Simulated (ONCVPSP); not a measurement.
# An ONCV potential for Cu, from input to tests

Task: generate the file, and judge it by its errors in other configurations, its logarithmic derivatives, its ghosts and its cutoff.

Method: ONCVPSP 4.0.1.1 (patched build), PBE, scalar-relativistic.

### 1 The atom and the settings

The settings as typed:

```
element                 : copper (Cu, Z = 29)
type                    : optimised norm-conserving Vanderbilt (ONCV)
frozen core             : [Ne]
valence charge          : 19
reference configuration : 3s2 3p6 3d10 4s0.5 4p0.5
partial waves           : 3s+4s: rc 1.25 bohr, ncon 4, nbas 9, qcut 11.2 1/bohr, 2 projectors; 3p+4p: rc 1.40 bohr, ncon 5, nbas 10, qcut 8.4 1/bohr, 2 projectors; 3d: rc 0.75 bohr, ncon 3, nbas 8, qcut 14.5 1/bohr, 1 projector
local potential         : polynomial inside 0.50 bohr (lpopt 4, dvloc0 0 Ha)
core correction         : Teter function, fcfact 4, rcfact 1.2
```

The nodes and maxima of the atom's own shells, from an earlier all-electron run, set the scale for the radii.

All-electron outer shells of the reference configuration (PBE, scalar-relativistic, ld1.x):

```json
{"shell": "2s", "level (eV)": "-1063.54", "outermost node (bohr)": "0.07", "outermost maximum (bohr)": "0.20"}
{"shell": "2p", "level (eV)": "-918.05", "outermost node (bohr)": "–", "outermost maximum (bohr)": "0.16"}
{"shell": "3s", "level (eV)": "-115.85", "outermost node (bohr)": "0.29", "outermost maximum (bohr)": "0.61"}
{"shell": "3p", "level (eV)": "-73.30", "outermost node (bohr)": "0.26", "outermost maximum (bohr)": "0.62"}
{"shell": "3d", "level (eV)": "-6.18", "outermost node (bohr)": "–", "outermost maximum (bohr)": "0.60"}
{"shell": "4s", "level (eV)": "-5.42", "outermost node (bohr)": "0.89", "outermost maximum (bohr)": "2.24"}
{"shell": "4p", "level (eV)": "-1.27", "outermost node (bohr)": "0.97", "outermost maximum (bohr)": "3.47"}
```

### 2 The generation run

File Cu.dat:

```
# ATOM AND REFERENCE CONFIGURATION
# atsym  z   nc   nv     iexc    psfile
  Cu 29.00    3    5        4      upf
#
#   n    l    f
    1    0    2.00
    2    0    2.00
    2    1    6.00
    3    0    2.00
    3    1    6.00
    3    2   10.00
    4    0    0.50
    4    1    0.50
#
# PSEUDOPOTENTIAL AND OPTIMIZATION
# lmax
    2
#
#   l,   rc,      ep,       ncon, nbas, qcut
    0    1.25    0.00    4    9   11.20
    1    1.40    0.00    5   10    8.40
    2    0.75    0.00    3    8   14.50
#
# LOCAL POTENTIAL
# lloc, lpopt,  rc(5),   dvloc0
    4    4    0.50    0.00
#
# VANDERBILT-KLEINMAN-BYLANDER PROJECTORs
# l, nproj, debl
    0    2    2.90
    1    2    1.00
    2    1    1.50
#
# MODEL CORE CHARGE
# icmod, fcfact, rcfact
    3    4.00    1.20
#
# LOG DERIVATIVE ANALYSIS
# epsh1, epsh2, depsh
   -6.00    5.00    0.04
#
# OUTPUT GRID
# rlmax, drl
    6.00    0.01
#
# TEST CONFIGURATIONS
# ncnf
    4
# nvcnf
#   n    l    f
    5
    3    0    2.00
    3    1    6.00
    3    2   10.00
    4    0    1.00
    4    1    0.00
#
    5
    3    0    2.00
    3    1    6.00
    3    2   10.00
    4    0    0.00
    4    1    0.00
#
    5
    3    0    2.00
    3    1    6.00
    3    2    9.00
    4    0    0.00
    4    1    0.00
#
    5
    3    0    2.00
    3    1    6.00
    3    2    8.00
    4    0    0.00
    4    1    0.00
#
```

The run is started by

```console
$ oncvpsp.x < Cu.dat > Cu.out
```

What the program wrote to Cu.out (without the consistency checks and plot data):

```text
ONCVPSP  (Optimized Norm-Conservinng Vanderbilt PSeudopotential)
scalar-relativistic version 4.0.1.1, modified

#   n    l    f        energy (Ha)
    1    0    2.00    -3.2531653E+02
    2    0    2.00    -3.9084380E+01
    2    1    6.00    -3.3737658E+01
    3    0    2.00    -4.2573495E+00
    3    1    6.00    -2.6936304E+00
    3    2   10.00    -2.2711119E-01
    4    0    0.50    -1.9908346E-01
    4    1    0.50    -4.6691018E-02

Reference configufation results
  iterations    34
  all-electron total energy (Ha)   -1.65477534D+03

Begin loop to  construct optimized pseudo wave functions
and semi-local pseudopoentials for all angular momenta

Calculating optimized projector #   1

 for l=   0

    Fraction of norm inside rc  0.959134
    Optimizing pswf for qcut=  11.21 a_B^-1,  ecut=  62.87 Ha
    Residual kinetic energy error=  1.10D-07 Ha

    Energy error per electron        Cutoff
         Ha          eV             Ha
         0.01000     0.27211       25.97
         0.00100     0.02721       37.96
         0.00010     0.00272       46.38
         0.00001     0.00027       52.76

Calculating optimized projector #   2

 for l=   0

    Fraction of norm inside rc  0.037994
    Optimizing pswf for qcut=  11.21 a_B^-1,  ecut=  62.87 Ha
    Residual kinetic energy error=  1.06D-07 Ha

    Energy error per electron        Cutoff
         Ha          eV             Ha
         0.01000     0.27211        9.23
         0.00100     0.02721       30.55
         0.00010     0.00272       42.24
         0.00001     0.00027       50.73

Calculating optimized projector #   1

 for l=   1

    Fraction of norm inside rc  0.962821
    Optimizing pswf for qcut=   8.40 a_B^-1,  ecut=  35.24 Ha
    Residual kinetic energy error=  4.33D-04 Ha

    Energy error per electron        Cutoff
         Ha          eV             Ha
         0.01000     0.27211       27.42
         0.00100     0.02721       33.21
         0.00010     0.00272       93.82
         0.00001     0.00027      169.04

Calculating optimized projector #   2

 for l=   1

    Fraction of norm inside rc  0.012476
    Optimizing pswf for qcut=   8.40 a_B^-1,  ecut=  35.24 Ha
    Residual kinetic energy error=  2.25D-05 Ha

    Energy error per electron        Cutoff
         Ha          eV             Ha
         0.01000     0.27211       15.86
         0.00100     0.02721       24.76
         0.00010     0.00272       31.45
         0.00001     0.00027       38.92

Calculating optimized projector #   1

 for l=   2

    Fraction of norm inside rc  0.409619
    Optimizing pswf for qcut=  14.53 a_B^-1,  ecut= 105.51 Ha
    Residual kinetic energy error=  1.69D-03 Ha

    Energy error per electron        Cutoff
         Ha          eV             Ha
         0.01000     0.27211       90.22
         0.00100     0.02721      136.45
         0.00010     0.00272      487.34

Construct Vanderbilt / Kleinmman-Bylander projectors

B matrix Hermiticity error, ll=   0
   1   2    4.3265E-04

  Orthonormal projector coefficients  2.5893E+01  3.3036E+00

B matrix Hermiticity error, ll=   1
   1   2    1.3489E-04

  Orthonormal projector coefficients  1.4509E+01 -3.1490E+00

Model core correction analysis
  based on d2Exc/dn_idn_j

d2excae - all-electron derivatives

   -4.332535D-02   -4.008538D-02   -2.768144D-02   -1.668221D-03
   -4.437842D-04
   -4.008556D-02   -3.842797D-02   -2.736275D-02   -2.034792D-03
   -5.136921D-04
   -2.768180D-02   -2.736296D-02   -2.484689D-02   -7.699835D-03
   -2.757459D-03
   -1.668016D-03   -2.034318D-03   -7.698213D-03   -3.598206D-02
   -2.465688D-02
   -4.437766D-04   -5.136381D-04   -2.755094D-03   -2.464377D-02
   -3.385645D-02

d2excps - pseudofunction derivatives with no core correction

   -5.058510D-02   -3.972049D-02   -3.047241D-02   -2.180047D-03
   -4.809819D-04
   -3.972129D-02   -3.859356D-02   -2.972884D-02   -1.971421D-03
   -5.101220D-04
   -3.047351D-02   -2.972901D-02   -2.666174D-02   -7.812915D-03
   -2.796357D-03
   -2.179693D-03   -1.970939D-03   -7.811295D-03   -3.601950D-02
   -2.466553D-02
   -4.809877D-04   -5.100673D-04   -2.793991D-03   -2.465237D-02
   -3.386745D-02

rms 2nd derivative error    1.829050E-03

rmatch, rhocmatch    0.3479   82.1773

Teter function model core charge with specified parameters

d2excps - pseudofunction derivatives with core correction

   -4.096412D-02   -3.802094D-02   -2.958324D-02   -1.660385D-03
   -4.473183D-04
   -3.802090D-02   -3.813457D-02   -2.937463D-02   -1.877288D-03
   -5.002298D-04
   -2.958341D-02   -2.937481D-02   -2.634414D-02   -7.764540D-03
   -2.789207D-03
   -1.660172D-03   -1.876805D-03   -7.762921D-03   -3.599155D-02
   -2.466370D-02
   -4.473081D-04   -5.001754D-04   -2.786842D-03   -2.465054D-02
   -3.386725D-02

rms 2nd derivative error    1.128130E-03

Pseudoatom total energy -195.857360

Diagnostic tests using Vanderbilt-Kleinman-Bylander pseudopotentials
  1 or more projectors used as specified by nproj input data

   l    rcore       rmatch      e in        delta e   norm test  slope test

   0   1.2513936   1.2893886  -4.2573495   0.0000075   1.0002354   1.0002139
   0   1.2513936   1.2893886  -0.1990835   0.0000049   1.0000429   1.0000342

   1   1.4020244   1.4445929  -2.6936304  -0.0000067   1.0002163   1.0002083
   1   1.4020244   1.4445929  -0.0466910   0.0000016   1.0000435   1.0000410

   2   0.7526024   0.7754530  -0.2271112  -0.0003316   0.9998696   0.9988509

 Testing for bound ghosts
   n   l    E NL Schr. Eq   E Basis Diag.   E Cutoff

   1   0       -4.257342       -4.257333    223.95
   2   0       -0.199079       -0.036722    223.95

   2   1       -2.693637       -2.693626    255.35
   3   1       -0.046689        0.175823    255.35

   3   2       -0.227443       -0.134739    454.25

 Testing for highly-localized positive-energy ghosts
       l    <radius>/rc     E Basis Diag.   E Cutoff

       0        0.877901       14.252991    223.95  WARNING - GHOST(+)

Test configuration 0

   n   l     f        eae           eps        diff
   1   0  2.0000 -325.31653246
   2   0  2.0000  -39.08438029
   2   1  6.0000  -33.73765802
   3   0  2.0000   -4.25734952   -4.25734200    7.52D-06
   3   1  6.0000   -2.69363044   -2.69363713   -6.68D-06
   3   2 10.0000   -0.22711119   -0.22744279   -3.32D-04
   4   0  0.5000   -0.19908346   -0.19907857    4.89D-06
   4   1  0.5000   -0.04669102   -0.04668939    1.63D-06

    Total energies and differences
      AE_ref= -1.65477534D+03  AE_tst= -1.65477534D+03  dif=  0.00D+00
      PS_ref= -1.95857360D+02  PS_tst= -1.95857360D+02  dif= -1.31D-12
      PSP excitation error=  1.31D-12

Test configuration 1

psatom: WARNING lschvkbb convergence error n,l,iter=   3   2  37
ea(ii),et,emin,emax -2.097828E-01 -1.888045E-01 -1.888045E-01 -1.888045E-01
run_config: WARNING for fully non-local PS atom, stg. 1
 WARNING no output for configuration 2

Test configuration 2

   n   l     f        eae           eps        diff
   1   0  2.0000 -325.59186900
   2   0  2.0000  -39.35290449
   2   1  6.0000  -34.00678728
   3   0  2.0000   -4.53200588   -4.53161340    3.92D-04
   3   1  6.0000   -2.96913099   -2.96922923   -9.82D-05
   3   2 10.0000   -0.50194273   -0.50232297   -3.80D-04

    Total energies and differences
      AE_ref= -1.65477534D+03  AE_tst= -1.65454971D+03  dif=  2.26D-01
      PS_ref= -1.95857360D+02  PS_tst= -1.95631740D+02  dif=  2.26D-01
      PSP excitation error=  1.23D-05

Test configuration 3

psatom: WARNING lschvkbb convergence error n,l,iter=   3   1   4
ea(ii),et,emin,emax -5.115051E-02 -5.626556E-02 -5.626556E-02 -5.626556E-02
run_config: WARNING for fully non-local PS atom, stg. 1
 WARNING no output for configuration 4

Test configuration 4

psatom: WARNING lschvkbb convergence error n,l,iter=   3   1   3
ea(ii),et,emin,emax -4.668939E-02 -5.135833E-02 -5.135833E-02 -5.135833E-02
run_config: WARNING for fully non-local PS atom, stg. 1
 WARNING no output for configuration 5
```

Wall time 5.2 s (1 thread of Neoverse-N1, shared host).

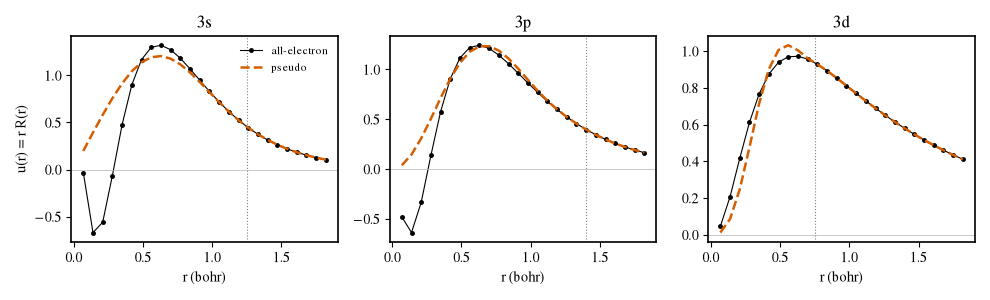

Bound waves of the atom and their pseudo partners (3s, 3p, 3d), with the matching radii dotted. The curves join 26 sampled radii, too few to resolve the innermost nodes.

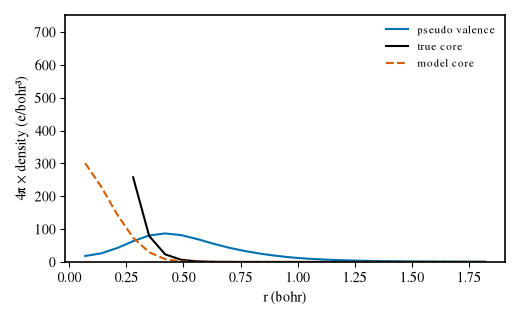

Valence density, true core and model core. The true core is left out near the nucleus, where the program caps it.

### 3 The configuration tests of the same run

3 tests gave no usable energy difference (3s2 3p6 3d10 4s1 4p0; 3s2 3p6 3d9 4s0 4p0; 3s2 3p6 3d8 4s0 4p0).

Energies count from the reference configuration 3s2 3p6 3d10 4s0.5 4p0.5; the error is all-electron less pseudo.

```csv
valence configuration,charge,ΔE all-electron (eV),error AE − PS (meV)
3s2 3p6 3d10 4s0 4p0,+1,6.140,+0.3
```

### 4 Logarithmic derivatives

Taken from the files of the generation run. The phase is arctan(r·R′/R) of the radial function R, unwrapped, with energies in Ha. A pole is an energy at which the radial function vanishes at the test radius. The pseudo phase is shifted by a multiple of π to meet the all-electron one at the reference energy. Levels narrower than the energy grid can be missing from the poles. The last column is the largest difference on the grid between −0.5 and +0.5 Ha.

```tsv
channel	radius (bohr)	reference (Ha)	poles AE	poles PS	window around the reference with phases within 0.05 rad (Ha)	largest difference near zero (rad)
s	1.27	-0.20	-3.72	-3.72	the whole range	0.000
p	1.42	-0.05	-2.35	-2.35	the whole range	0.000
d	0.76	-0.23	none	none	the whole range	0.000
```

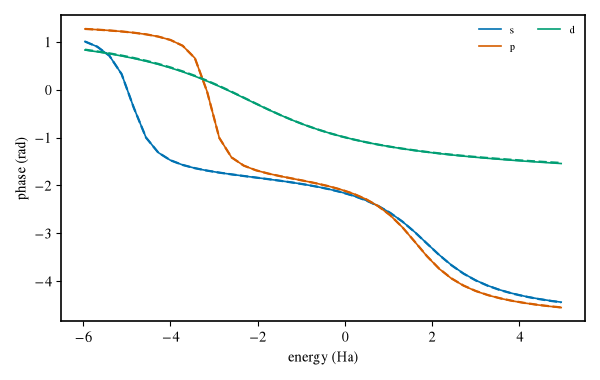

Phases by channel: all-electron solid, pseudo dashed.

### 5 Convergence and ghost test

From the same output: the cutoffs (Ha) at which the residual kinetic energy of the hardest occupied pseudo-wave falls to 1 and 0.1 mHa per electron are 136 Ha and 487 Ha.

The program's own ghost test: no bound ghost flagged; GHOST(+) flagged for s at 387.8 eV.

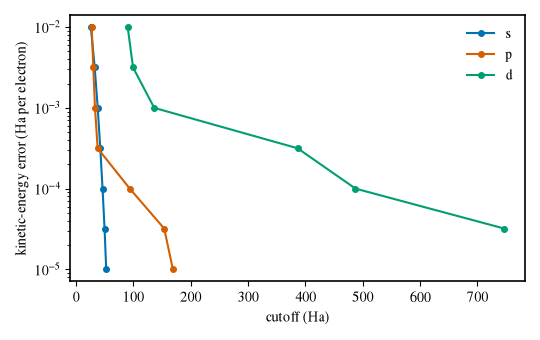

Convergence profile of the first projector's wave in each channel.

### 6 Results

| quantity | value |
| --- | --- |
| cutoffs for 1 and 0.1 mHa per electron, occupied waves | 136 Ha and 487 Ha |
| bound ghosts | none found |
| GHOST(+) flags | s at 388 eV |
| largest test error (AE − PS) | +0.3 meV, for 3s2 3p6 3d10 4s0 4p0 (3 tests unsolved) |
| largest phase difference near zero energy, channels read | 0.000 rad |
| rms error of d²Exc/dn², without and with the model core | 1.83 and 1.13 mHa |

**Reading.** The worst unpolarised test, 3s2 3p6 3d10 4s0 4p0, is off by 0.3 meV on 6.1 eV; by total energies transferability rates as very good where solved. Of the tests 3 gave no usable energy difference, which is a warning in itself. It counts as very hard, with 136 Ha needed at the looser tolerance. The tighter tolerance needs 487 Ha, and converged work needs a cutoff nearer that. At the looser tolerance the 3d wave is the slowest; 3s needs 38 Ha. No bound ghost shows below the valence levels. Near zero energy the phases of the channels with partial waves agree within 0.001 rad. The program also flags highly localised states, GHOST(+) (s). All of this concerns the isolated atom, not yet a solid.
